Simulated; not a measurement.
# BI: ladder of basis sets in Python

How does the energy of BI converge with the basis? Aim: a ladder of basis sets, for BI, run from a script.

Program: an electronic-structure code through its Python package. The levels of theory stand in the script. These are calculated values, not measurements.

## (1) The structure

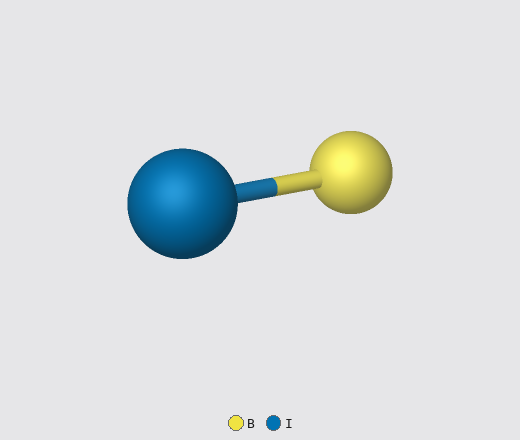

The starting structure, viewed from a chosen angle; boron yellow, iodine blue.

No structure file is read: the coordinates are typed or built in the script.

## (2) The script

Input file bi.py:

```python
'''Basis-set convergence for BI.'''

import logging
import sys
import warnings

import dft as az

logging.basicConfig(stream=sys.stdout, format='[%(levelname)s] %(message)s')
log = logging.getLogger('calc')
log.setLevel(logging.INFO)


def main() -> None:
    warnings.simplefilter('ignore', az.DeckWarning)

    geometry_ang = [
        ('B', [0.0, 0.0, 0.0]),
        ('I', [0.0, 0.0, 2.125]),
    ]
    mol = az.Crystal.molecule()
    for symbol, xyz in geometry_ang:
        mol = mol.atom(symbol, xyz)

    setup = mol.calculation().functional('hf')

    energies = {}
    for basis in ['def2-SVP', 'def2-SVPD', 'def2-TZVP', 'def2-TZVPP']:
        report = setup.basis(gaussian=basis).run().report
        size = report['n_frozen'] + report['n_occupied'][0] + report['n_virtual'][0]
        energies[basis] = (report['reference_energy_ev'] / 27.211386246, report['free_energy_ev'] / 27.211386246)
        log.info(f'{basis:14s} {size:4d} orbitals  reference {energies[basis][0]:14.6f} Ha  total {energies[basis][1]:14.6f} Ha')

    last = energies['def2-TZVPP'][1]
    for basis, (_, total) in energies.items():
        log.info(f'{basis:14s} lies {27.211386 * (total - last):9.4f} eV above def2-TZVPP')


if __name__ == '__main__':
    main()
```

## (3) The input behind the calls

The package turns the script's settings into the engine's input (first run):

```yaml
crystal:
  periodic: [false, false, false]
  atoms:
    - { symbol: B, position_ang: [0.0, 0.0, 0.0] }
    - { symbol: I, position_ang: [0.0, 0.0, 2.125] }
basis:
  gaussian:
    orbitals: def2-SVP
hamiltonian:
  xc: hf
```

## (4) Launch

Started as:

```bash
> python bi.py
```

The program printed:

```text
[INFO] def2-SVP         40 orbitals  reference    -321.232175 Ha  total    -321.232175 Ha
[INFO] def2-SVPD        55 orbitals  reference    -321.233550 Ha  total    -321.233550 Ha
[INFO] def2-TZVP        81 orbitals  reference    -321.272409 Ha  total    -321.272409 Ha
[INFO] def2-TZVPP       81 orbitals  reference    -321.272409 Ha  total    -321.272409 Ha
[INFO] def2-SVP       lies    1.0948 eV above def2-TZVPP
[INFO] def2-SVPD      lies    1.0574 eV above def2-TZVPP
[INFO] def2-TZVP      lies    0.0000 eV above def2-TZVPP
[INFO] def2-TZVPP     lies    0.0000 eV above def2-TZVPP
```

It took 2.2 s on 1 thread of Arm Neoverse V1, shared host; peak memory 0.18 GiB.

## (5) Inputs of later runs

The engine's inputs for the other runs:

Run 2, against run 1:

```diff
@@ -8 +8 @@
-    orbitals: def2-SVP
+    orbitals: def2-SVPD
```

Run 3, against run 1:

```diff
@@ -8 +8 @@
-    orbitals: def2-SVP
+    orbitals: def2-TZVP
```

Run 4, against run 1:

```diff
@@ -8 +8 @@
-    orbitals: def2-SVP
+    orbitals: def2-TZVPP
```

## (6) What each run gave

One row for each of the 4 runs:

| run | basis | energy (eV) | SCF cycles | CPU time (s) |
| --- | --- | --- | --- | --- |
| 1 | def2-SVP | -8741.1728 | 12 | 0.31 |
| 2 | def2-SVPD | -8741.2102 | 12 | 0.53 |
| 3 | def2-TZVP | -8742.2676 | 17 | 0.42 |
| 4 | def2-TZVPP | -8742.2676 | 17 | 0.42 |

## (7) Outcome

```
                           quantity                      value
                      runs compared                          4
change of the total from set to set  -0.037, -1.057, +0.000 eV
```

Against def2-SVP: def2-SVPD -1.4 mHa, def2-TZVP -40.2 mHa and def2-TZVPP -40.2 mHa. The last step alone is +0.00 mHa (these two sets differ little on atoms other than hydrogen). Reading the output:
- The drop along the ladder measures the basis error, and is no property of the molecule.
- The geometry is a force-field or estimated start, not a minimum of this method, and the last set is no limit. Much of the fall in a total is atomic energy, which cancels in bond and reaction energies.
- def2 sets replace the cores of elements past krypton by effective core potentials.
- The spin state was assumed, and another may lie lower.
